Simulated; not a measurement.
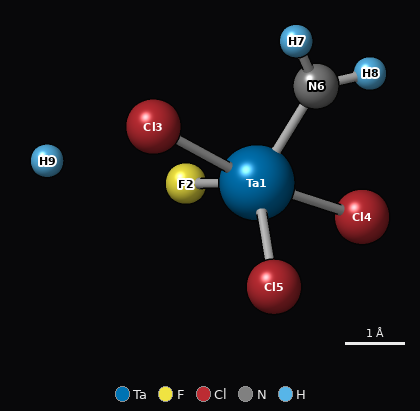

*The structure as given in the input (ball-and-stick view, seen at a tilt; atoms are numbered from 1 in the order of the input). Sticks mark near contacts.*

Run report: TaNH3Cl3F, molecular dynamics (part 1 of 3)

TaNH3Cl3F, multiplicity 2, computed with UKS PBE/def2-SVP.

It belongs to a series of runs on one base structure; here: dynamics from the highest image of the converged band. Figures and captions count atoms from 1; the log counts them from 0 in places.

## Log
```
Engine: dft, aarch64-unknown-linux-gnu
Functional definition: PBE
  parameter kappa = 0.804
  parameter beta = 0.06672455060314922
  exchange = pbe_x(kappa = kappa, mu = beta*pi^2/3)
  correlation = pbe_c(beta = beta)
1383 factors; their error is unknown
mean field evaluation 1: about -43336.3857 eV, gradient 5.1e1 eV
mean field evaluation 2: about -43223.8596 eV, gradient 1.5e2 eV
mean field evaluation 4: about -43341.3792 eV, gradient 3.2e1 eV
mean field evaluation 8: about -43347.0246 eV, gradient 8.2e-1 eV
mean field evaluation 16: about -43346.9486 eV, gradient 4.9e-3 eV
mean field evaluation 32: about -43346.6938 eV, gradient 2.7e0 eV
mean field -43346.94859425 eV, -1592.9709792218 hartree, gradient 4.5e-5 eV, S^2 0.758458; 2 other end points of the search recorded, 0 dependent functions left out
the calculation of the forces begins
reference -43346.94866057 eV, -1592.9709816590 hartree; 42, 41 occupied and 87, 88 virtual orbitals, 1383 factors
md step     0: t =     0.00 fs  T =   300.0 K  F+E_penalty+E_count = -43346.94859425 eV  E_kin = 0.271446 eV  conserved = -43346.67714826 eV  (62 SCF iters)
these checks for a lower state are left out or cut short: starts, cluster_reference, orbital_swaps, neighbouring_geometries, increment
1383 factors; their error is unknown
mean field -43346.94780494 eV, -1592.9709502149 hartree, gradient 1.4e-5 eV, S^2 0.758563; 0 other end points of the search recorded, 0 dependent functions left out
the calculation of the forces begins
reference -43346.94787126 eV, -1592.9709526521 hartree; 42, 41 occupied and 87, 88 virtual orbitals, 1383 factors
md step     1: t =     0.50 fs  T =   299.1 K  F+E_penalty+E_count = -43346.94780494 eV  E_kin = 0.270667 eV  conserved = -43346.67713822 eV  (38 SCF iters)
[... from here on the SCF iterations and repeated set-up lines of each step are left out, up to the last step ...]
md step     2: t =     1.00 fs  T =   297.0 K  F+E_penalty+E_count = -43346.94585397 eV  E_kin = 0.268731 eV  conserved = -43346.67712316 eV  (38 SCF iters)
md step     3: t =     1.50 fs  T =   293.8 K  F+E_penalty+E_count = -43346.94296047 eV  E_kin = 0.265853 eV  conserved = -43346.67710739 eV  (38 SCF iters)
md step     4: t =     2.00 fs  T =   289.9 K  F+E_penalty+E_count = -43346.93936234 eV  E_kin = 0.262268 eV  conserved = -43346.67709429 eV  (38 SCF iters)
md step     5: t =     2.50 fs  T =   285.3 K  F+E_penalty+E_count = -43346.93526458 eV  E_kin = 0.258180 eV  conserved = -43346.67708499 eV  (38 SCF iters)
md step     6: t =     3.00 fs  T =   280.4 K  F+E_penalty+E_count = -43346.93082074 eV  E_kin = 0.253743 eV  conserved = -43346.67707814 eV  (39 SCF iters)
md step     7: t =     3.50 fs  T =   275.3 K  F+E_penalty+E_count = -43346.92614970 eV  E_kin = 0.249078 eV  conserved = -43346.67707147 eV  (40 SCF iters)
md step     8: t =     4.00 fs  T =   270.0 K  F+E_penalty+E_count = -43346.92136931 eV  E_kin = 0.244306 eV  conserved = -43346.67706299 eV  (39 SCF iters)
md step     9: t =     4.50 fs  T =   264.8 K  F+E_penalty+E_count = -43346.91662490 eV  E_kin = 0.239573 eV  conserved = -43346.67705230 eV  (39 SCF iters)
md step    10: t =     5.00 fs  T =   259.8 K  F+E_penalty+E_count = -43346.91209391 eV  E_kin = 0.235053 eV  conserved = -43346.67704087 eV  (39 SCF iters)
md step    11: t =     5.50 fs  T =   255.2 K  F+E_penalty+E_count = -43346.90796243 eV  E_kin = 0.230931 eV  conserved = -43346.67703143 eV  (39 SCF iters)
md step    12: t =     6.00 fs  T =   251.3 K  F+E_penalty+E_count = -43346.90438206 eV  E_kin = 0.227355 eV  conserved = -43346.67702693 eV  (39 SCF iters)
md step    13: t =     6.50 fs  T =   248.0 K  F+E_penalty+E_count = -43346.90142388 eV  E_kin = 0.224394 eV  conserved = -43346.67702940 eV  (39 SCF iters)
md step    14: t =     7.00 fs  T =   245.4 K  F+E_penalty+E_count = -43346.89904729 eV  E_kin = 0.222008 eV  conserved = -43346.67703907 eV  (39 SCF iters)
md step    15: t =     7.50 fs  T =   243.2 K  F+E_penalty+E_count = -43346.89709752 eV  E_kin = 0.220043 eV  conserved = -43346.67705424 eV  (39 SCF iters)
md step    16: t =     8.00 fs  T =   241.2 K  F+E_penalty+E_count = -43346.89533549 eV  E_kin = 0.218265 eV  conserved = -43346.67707095 eV  (39 SCF iters)
md step    17: t =     8.50 fs  T =   239.2 K  F+E_penalty+E_count = -43346.89349677 eV  E_kin = 0.216412 eV  conserved = -43346.67708505 eV  (39 SCF iters)
md step    18: t =     9.00 fs  T =   236.8 K  F+E_penalty+E_count = -43346.89135953 eV  E_kin = 0.214267 eV  conserved = -43346.67709301 eV  (38 SCF iters)
md step    19: t =     9.50 fs  T =   234.0 K  F+E_penalty+E_count = -43346.88880076 eV  E_kin = 0.211708 eV  conserved = -43346.67709297 eV  (38 SCF iters)
md step    20: t =    10.00 fs  T =   230.7 K  F+E_penalty+E_count = -43346.88582085 eV  E_kin = 0.208735 eV  conserved = -43346.67708632 eV  (38 SCF iters)
md step    21: t =    10.50 fs  T =   227.1 K  F+E_penalty+E_count = -43346.88252454 eV  E_kin = 0.205448 eV  conserved = -43346.67707634 eV  (39 SCF iters)
md step    22: t =    11.00 fs  T =   223.3 K  F+E_penalty+E_count = -43346.87907045 eV  E_kin = 0.202004 eV  conserved = -43346.67706673 eV  (39 SCF iters)
md step    23: t =    11.50 fs  T =   219.4 K  F+E_penalty+E_count = -43346.87561404 eV  E_kin = 0.198554 eV  conserved = -43346.67705966 eV  (39 SCF iters)
md step    24: t =    12.00 fs  T =   215.8 K  F+E_penalty+E_count = -43346.87227350 eV  E_kin = 0.195219 eV  conserved = -43346.67705470 eV  (39 SCF iters)
md step    25: t =    12.50 fs  T =   212.3 K  F+E_penalty+E_count = -43346.86913648 eV  E_kin = 0.192087 eV  conserved = -43346.67704898 eV  (39 SCF iters)
md step    26: t =    13.00 fs  T =   209.2 K  F+E_penalty+E_count = -43346.86630364 eV  E_kin = 0.189265 eV  conserved = -43346.67703877 eV  (39 SCF iters)
md step    27: t =    13.50 fs  T =   206.6 K  F+E_penalty+E_count = -43346.86394620 eV  E_kin = 0.186925 eV  conserved = -43346.67702142 eV  (39 SCF iters)
md step    28: t =    14.00 fs  T =   204.8 K  F+E_penalty+E_count = -43346.86234781 eV  E_kin = 0.185351 eV  conserved = -43346.67699637 eV  (39 SCF iters)
md step    29: t =    14.50 fs  T =   204.4 K  F+E_penalty+E_count = -43346.86191153 eV  E_kin = 0.184946 eV  conserved = -43346.67696584 eV  (39 SCF iters)
md step    30: t =    15.00 fs  T =   205.8 K  F+E_penalty+E_count = -43346.86312637 eV  E_kin = 0.186193 eV  conserved = -43346.67693364 eV  (39 SCF iters)
md step    31: t =    15.50 fs  T =   209.5 K  F+E_penalty+E_count = -43346.86650759 eV  E_kin = 0.189603 eV  conserved = -43346.67690437 eV  (67 SCF iters)
md step    32: t =    16.00 fs  T =   216.2 K  F+E_penalty+E_count = -43346.87252954 eV  E_kin = 0.195649 eV  conserved = -43346.67688098 eV  (39 SCF iters)
md step    33: t =    16.50 fs  T =   226.2 K  F+E_penalty+E_count = -43346.88157654 eV  E_kin = 0.204712 eV  conserved = -43346.67686487 eV  (41 SCF iters)
md step    34: t =    17.00 fs  T =   239.9 K  F+E_penalty+E_count = -43346.89392274 eV  E_kin = 0.217066 eV  conserved = -43346.67685648 eV  (39 SCF iters)
md step    35: t =    17.50 fs  T =   257.4 K  F+E_penalty+E_count = -43346.90973792 eV  E_kin = 0.232884 eV  conserved = -43346.67685439 eV  (39 SCF iters)
md step    36: t =    18.00 fs  T =   278.8 K  F+E_penalty+E_count = -43346.92910763 eV  E_kin = 0.252248 eV  conserved = -43346.67686004 eV  (39 SCF iters)
md step    37: t =    18.50 fs  T =   304.1 K  F+E_penalty+E_count = -43346.95202393 eV  E_kin = 0.275144 eV  conserved = -43346.67687969 eV  (40 SCF iters)
md step    38: t =    19.00 fs  T =   333.1 K  F+E_penalty+E_count = -43346.97830573 eV  E_kin = 0.301378 eV  conserved = -43346.67692767 eV  (40 SCF iters)
md step    39: t =    19.50 fs  T =   365.1 K  F+E_penalty+E_count = -43347.00740349 eV  E_kin = 0.330375 eV  conserved = -43346.67702899 eV  (40 SCF iters)
md step    40: t =    20.00 fs  T =   398.8 K  F+E_penalty+E_count = -43347.03805781 eV  E_kin = 0.360838 eV  conserved = -43346.67721953 eV  (40 SCF iters)
md step    41: t =    20.50 fs  T =   431.3 K  F+E_penalty+E_count = -43347.06781963 eV  E_kin = 0.390278 eV  conserved = -43346.67754152 eV  (39 SCF iters)
md step    42: t =    21.00 fs  T =   458.1 K  F+E_penalty+E_count = -43347.09252447 eV  E_kin = 0.414499 eV  conserved = -43346.67802531 eV  (39 SCF iters)
md step    43: t =    21.50 fs  T =   472.3 K  F+E_penalty+E_count = -43347.10600790 eV  E_kin = 0.427360 eV  conserved = -43346.67864742 eV  (40 SCF iters)
md step    44: t =    22.00 fs  T =   465.8 K  F+E_penalty+E_count = -43347.10070058 eV  E_kin = 0.421447 eV  conserved = -43346.67925339 eV  (39 SCF iters)
md step    45: t =    22.50 fs  T =   431.7 K  F+E_penalty+E_count = -43347.07011660 eV  E_kin = 0.390611 eV  conserved = -43346.67950527 eV  (38 SCF iters)
md step    46: t =    23.00 fs  T =   370.0 K  F+E_penalty+E_count = -43347.01374545 eV  E_kin = 0.334746 eV  conserved = -43346.67899908 eV  (37 SCF iters)
md step    47: t =    23.50 fs  T =   292.7 K  F+E_penalty+E_count = -43346.94245497 eV  E_kin = 0.264835 eV  conserved = -43346.67762033 eV  (39 SCF iters)
md step    48: t =    24.00 fs  T =   224.8 K  F+E_penalty+E_count = -43346.87932085 eV  E_kin = 0.203412 eV  conserved = -43346.67590853 eV  (40 SCF iters)
md step    49: t =    24.50 fs  T =   194.7 K  F+E_penalty+E_count = -43346.85109456 eV  E_kin = 0.176183 eV  conserved = -43346.67491123 eV  (39 SCF iters)
md step    50: t =    25.00 fs  T =   218.4 K  F+E_penalty+E_count = -43346.87293516 eV  E_kin = 0.197584 eV  conserved = -43346.67535076 eV  (39 SCF iters)
md step    51: t =    25.50 fs  T =   288.7 K  F+E_penalty+E_count = -43346.93817249 eV  E_kin = 0.261258 eV  conserved = -43346.67691473 eV  (40 SCF iters)
md step    52: t =    26.00 fs  T =   380.4 K  F+E_penalty+E_count = -43347.02273973 eV  E_kin = 0.344162 eV  conserved = -43346.67857747 eV  (39 SCF iters)
md step    53: t =    26.50 fs  T =   464.6 K  F+E_penalty+E_count = -43347.09993776 eV  E_kin = 0.420417 eV  conserved = -43346.67952103 eV  (38 SCF iters)
md step    54: t =    27.00 fs  T =   523.0 K  F+E_penalty+E_count = -43347.15279442 eV  E_kin = 0.473197 eV  conserved = -43346.67959713 eV  (38 SCF iters)
md step    55: t =    27.50 fs  T =   550.3 K  F+E_penalty+E_count = -43347.17705853 eV  E_kin = 0.497938 eV  conserved = -43346.67912014 eV  (39 SCF iters)
md step    56: t =    28.00 fs  T =   551.2 K  F+E_penalty+E_count = -43347.17722721 eV  E_kin = 0.498752 eV  conserved = -43346.67847494 eV  (38 SCF iters)
md step    57: t =    28.50 fs  T =   534.0 K  F+E_penalty+E_count = -43347.16109801 eV  E_kin = 0.483197 eV  conserved = -43346.67790086 eV  (39 SCF iters)
md step    58: t =    29.00 fs  T =   506.9 K  F+E_penalty+E_count = -43347.13611587 eV  E_kin = 0.458635 eV  conserved = -43346.67748082 eV  (39 SCF iters)
md step    59: t =    29.50 fs  T =   476.0 K  F+E_penalty+E_count = -43347.10791000 eV  E_kin = 0.430699 eV  conserved = -43346.67721074 eV  (39 SCF iters)
md step    60: t =    30.00 fs  T =   445.5 K  F+E_penalty+E_count = -43347.08015410 eV  E_kin = 0.403096 eV  conserved = -43346.67705792 eV  (42 SCF iters)
md step    61: t =    30.50 fs  T =   417.7 K  F+E_penalty+E_count = -43347.05492466 eV  E_kin = 0.377937 eV  conserved = -43346.67698721 eV  (40 SCF iters)
md step    62: t =    31.00 fs  T =   393.6 K  F+E_penalty+E_count = -43347.03315046 eV  E_kin = 0.356181 eV  conserved = -43346.67696921 eV  (40 SCF iters)
md step    63: t =    31.50 fs  T =   373.6 K  F+E_penalty+E_count = -43347.01502079 eV  E_kin = 0.338041 eV  conserved = -43346.67697944 eV  (40 SCF iters)
md step    64: t =    32.00 fs  T =   357.3 K  F+E_penalty+E_count = -43347.00033238 eV  E_kin = 0.323333 eV  conserved = -43346.67699897 eV  (41 SCF iters)
md step    65: t =    32.50 fs  T =   344.5 K  F+E_penalty+E_count = -43346.98876702 eV  E_kin = 0.311753 eV  conserved = -43346.67701440 eV  (40 SCF iters)
md step    66: t =    33.00 fs  T =   335.0 K  F+E_penalty+E_count = -43346.98009144 eV  E_kin = 0.303074 eV  conserved = -43346.67701758 eV  (58 SCF iters)
md step    67: t =    33.50 fs  T =   328.5 K  F+E_penalty+E_count = -43346.97427292 eV  E_kin = 0.297267 eV  conserved = -43346.67700634 eV  (40 SCF iters)
md step    68: t =    34.00 fs  T =   325.5 K  F+E_penalty+E_count = -43346.97151100 eV  E_kin = 0.294529 eV  conserved = -43346.67698233 eV  (39 SCF iters)
md step    69: t =    34.50 fs  T =   326.3 K  F+E_penalty+E_count = -43346.97220787 eV  E_kin = 0.295258 eV  conserved = -43346.67694949 eV  (38 SCF iters)
md step    70: t =    35.00 fs  T =   331.5 K  F+E_penalty+E_count = -43346.97690505 eV  E_kin = 0.299993 eV  conserved = -43346.67691200 eV  (41 SCF iters)
md step    71: t =    35.50 fs  T =   341.9 K  F+E_penalty+E_count = -43346.98621599 eV  E_kin = 0.309343 eV  conserved = -43346.67687302 eV  (40 SCF iters)
md step    72: t =    36.00 fs  T =   358.0 K  F+E_penalty+E_count = -43347.00077533 eV  E_kin = 0.323940 eV  conserved = -43346.67683508 eV  (41 SCF iters)
md step    73: t =    36.50 fs  T =   380.6 K  F+E_penalty+E_count = -43347.02120590 eV  E_kin = 0.344405 eV  conserved = -43346.67680046 eV  (39 SCF iters)
md step    74: t =    37.00 fs  T =   410.4 K  F+E_penalty+E_count = -43347.04808825 eV  E_kin = 0.371314 eV  conserved = -43346.67677470 eV  (39 SCF iters)
md step    75: t =    37.50 fs  T =   447.7 K  F+E_penalty+E_count = -43347.08188567 eV  E_kin = 0.405114 eV  conserved = -43346.67677147 eV  (40 SCF iters)
md step    76: t =    38.00 fs  T =   492.8 K  F+E_penalty+E_count = -43347.12275247 eV  E_kin = 0.445932 eV  conserved = -43346.67682039 eV  (40 SCF iters)
md step    77: t =    38.50 fs  T =   545.0 K  F+E_penalty+E_count = -43347.17011921 eV  E_kin = 0.493144 eV  conserved = -43346.67697504 eV  (40 SCF iters)
md step    78: t =    39.00 fs  T =   601.9 K  F+E_penalty+E_count = -43347.22194407 eV  E_kin = 0.544624 eV  conserved = -43346.67731982 eV  (39 SCF iters)
md step    79: t =    39.50 fs  T =   658.3 K  F+E_penalty+E_count = -43347.27358072 eV  E_kin = 0.595626 eV  conserved = -43346.67795462 eV  (39 SCF iters)
md step    80: t =    40.00 fs  T =   704.7 K  F+E_penalty+E_count = -43347.31653976 eV  E_kin = 0.637617 eV  conserved = -43346.67892296 eV  (39 SCF iters)
md step    81: t =    40.50 fs  T =   727.4 K  F+E_penalty+E_count = -43347.33825536 eV  E_kin = 0.658206 eV  conserved = -43346.68004898 eV  (38 SCF iters)
md step    82: t =    41.00 fs  T =   712.0 K  F+E_penalty+E_count = -43347.32505476 eV  E_kin = 0.644254 eV  conserved = -43346.68080098 eV  (37 SCF iters)
md step    83: t =    41.50 fs  T =   651.6 K  F+E_penalty+E_count = -43347.26997494 eV  E_kin = 0.589545 eV  conserved = -43346.68043036 eV  (37 SCF iters)
md step    84: t =    42.00 fs  T =   557.7 K  F+E_penalty+E_count = -43347.18317973 eV  E_kin = 0.504659 eV  conserved = -43346.67852045 eV  (38 SCF iters)
md step    85: t =    42.50 fs  T =   465.3 K  F+E_penalty+E_count = -43347.09675126 eV  E_kin = 0.420991 eV  conserved = -43346.67576029 eV  (38 SCF iters)
md step    86: t =    43.00 fs  T =   419.3 K  F+E_penalty+E_count = -43347.05334087 eV  E_kin = 0.379361 eV  conserved = -43346.67398037 eV  (37 SCF iters)
md step    87: t =    43.50 fs  T =   447.5 K  F+E_penalty+E_count = -43347.07954688 eV  E_kin = 0.404901 eV  conserved = -43346.67464585 eV  (36 SCF iters)
md step    88: t =    44.00 fs  T =   539.5 K  F+E_penalty+E_count = -43347.16542761 eV  E_kin = 0.488177 eV  conserved = -43346.67725079 eV  (37 SCF iters)
md step    89: t =    44.50 fs  T =   653.9 K  F+E_penalty+E_count = -43347.27156536 eV  E_kin = 0.591662 eV  conserved = -43346.67990337 eV  (37 SCF iters)
md step    90: t =    45.00 fs  T =   745.7 K  F+E_penalty+E_count = -43347.35596072 eV  E_kin = 0.674741 eV  conserved = -43346.68121948 eV  (37 SCF iters)
md step    91: t =    45.50 fs  T =   789.0 K  F+E_penalty+E_count = -43347.39501191 eV  E_kin = 0.713927 eV  conserved = -43346.68108536 eV  (37 SCF iters)
md step    92: t =    46.00 fs  T =   780.9 K  F+E_penalty+E_count = -43347.38668456 eV  E_kin = 0.706576 eV  conserved = -43346.68010890 eV  (38 SCF iters)
md step    93: t =    46.50 fs  T =   733.3 K  F+E_penalty+E_count = -43347.34243218 eV  E_kin = 0.663501 eV  conserved = -43346.67893110 eV  (37 SCF iters)
md step    94: t =    47.00 fs  T =   662.9 K  F+E_penalty+E_count = -43347.27775338 eV  E_kin = 0.599802 eV  conserved = -43346.67795142 eV  (39 SCF iters)
md step    95: t =    47.50 fs  T =   584.4 K  F+E_penalty+E_count = -43347.20608009 eV  E_kin = 0.528781 eV  conserved = -43346.67729866 eV  (41 SCF iters)
md step    96: t =    48.00 fs  T =   508.1 K  F+E_penalty+E_count = -43347.13662443 eV  E_kin = 0.459704 eV  conserved = -43346.67692041 eV  (40 SCF iters)
md step    97: t =    48.50 fs  T =   440.0 K  F+E_penalty+E_count = -43347.07487366 eV  E_kin = 0.398161 eV  conserved = -43346.67671220 eV  (70 SCF iters)
md step    98: t =    49.00 fs  T =   383.9 K  F+E_penalty+E_count = -43347.02392987 eV  E_kin = 0.347337 eV  conserved = -43346.67659306 eV  (41 SCF iters)
md step    99: t =    49.50 fs  T =   341.6 K  F+E_penalty+E_count = -43346.98561479 eV  E_kin = 0.309097 eV  conserved = -43346.67651763 eV  (40 SCF iters)
md step   100: t =    50.00 fs  T =   314.6 K  F+E_penalty+E_count = -43346.96111456 eV  E_kin = 0.284651 eV  conserved = -43346.67646308 eV  (40 SCF iters)
md step   101: t =    50.50 fs  T =   303.8 K  F+E_penalty+E_count = -43346.95130529 eV  E_kin = 0.274887 eV  conserved = -43346.67641793 eV  (40 SCF iters)
md step   102: t =    51.00 fs  T =   310.1 K  F+E_penalty+E_count = -43346.95691865 eV  E_kin = 0.280543 eV  conserved = -43346.67637601 eV  (42 SCF iters)
md step   103: t =    51.50 fs  T =   334.1 K  F+E_penalty+E_count = -43346.97863017 eV  E_kin = 0.302292 eV  conserved = -43346.67633803 eV  (41 SCF iters)
md step   104: t =    52.00 fs  T =   376.6 K  F+E_penalty+E_count = -43347.01704226 eV  E_kin = 0.340719 eV  conserved = -43346.67632328 eV  (42 SCF iters)
md step   105: t =    52.50 fs  T =   437.6 K  F+E_penalty+E_count = -43347.07238866 eV  E_kin = 0.395990 eV  conserved = -43346.67639851 eV  (41 SCF iters)
md step   106: t =    53.00 fs  T =   515.9 K  F+E_penalty+E_count = -43347.14354013 eV  E_kin = 0.466805 eV  conserved = -43346.67673535 eV  (41 SCF iters)
md step   107: t =    53.50 fs  T =   605.7 K  F+E_penalty+E_count = -43347.22563366 eV  E_kin = 0.548029 eV  conserved = -43346.67760492 eV  (40 SCF iters)
md step   108: t =    54.00 fs  T =   693.7 K  F+E_penalty+E_count = -43347.30673668 eV  E_kin = 0.627672 eV  conserved = -43346.67906446 eV  (38 SCF iters)
md step   109: t =    54.50 fs  T =   758.6 K  F+E_penalty+E_count = -43347.36717187 eV  E_kin = 0.686375 eV  conserved = -43346.68079647 eV  (37 SCF iters)
md step   110: t =    55.00 fs  T =   775.5 K  F+E_penalty+E_count = -43347.38394293 eV  E_kin = 0.701681 eV  conserved = -43346.68226225 eV  (38 SCF iters)
md step   111: t =    55.50 fs  T =   726.1 K  F+E_penalty+E_count = -43347.33953136 eV  E_kin = 0.656949 eV  conserved = -43346.68258263 eV  (36 SCF iters)
md step   112: t =    56.00 fs  T =   612.8 K  F+E_penalty+E_count = -43347.23530520 eV  E_kin = 0.554502 eV  conserved = -43346.68080355 eV  (35 SCF iters)
```

Cost: the PBE/def2-SVP dynamics run behind this (9 atoms in its input) took 12 min of wall time on 4 threads of Arm Neoverse V1, with a peak memory of 0.29 GiB. Launch command: `dft run input.yaml --threads 4 --pin off --max-ram 5120MiB --backend cpu --events-out ev --progress --plain --runs-dir out`. The host was shared with other jobs. The program was a development build.
